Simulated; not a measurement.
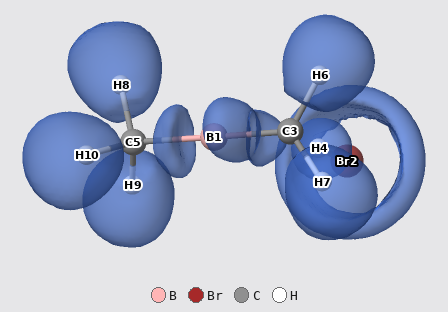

Figure 1: C₂H₅B···HBr. Isosurface of the ELF at 0.85 (blue), seen from one side. Only the valence region is drawn (cores and ρ < 0.01 e/Å³ removed).

The product side of a reaction path; geometry: PBE0-D4/def2-TZVP.

Computed with RKS PBE0-D4/def2-TZVPP.

```xyz
10

B    -0.1317    0.2998    0.5027
Br    0.6141   -0.7003   -2.9312
C    -0.4014    1.3777   -0.3262
H     0.1902    0.1206   -1.7776
C     0.1619   -0.9497    1.3087
H    -1.3949    1.5716   -0.7193
H     0.3337    2.1499   -0.5324
H    -0.7028   -1.6171    1.1986
H     1.0227   -1.4887    0.9027
H     0.3083   -0.7640    2.3741
```

**Describe the localisation domains.**

The surface consists of two regions between bonded B–C atoms (shared pairs), six regions around hydrogen nuclei and one ring or bowl of non-bonding electrons around Br.

Values along some short contacts:
C3···H4 (2.01 Å): the ELF dips to about 0.35 between them. C–B (1.39 Å): the ELF peaks at about 0.95 between the atoms: localised, covalent bonding.

A run of the PBE0-D4/def2-TZVPP calculation behind this (10 atoms in its input) took 2.5 s of wall time on 4 threads of Arm Neoverse V2. Launch command: `dft run in.yaml --threads 4 --pin off --events-out ev --progress --plain --max-ram 9574MiB`. The host was shared with other jobs. The program was a development build.
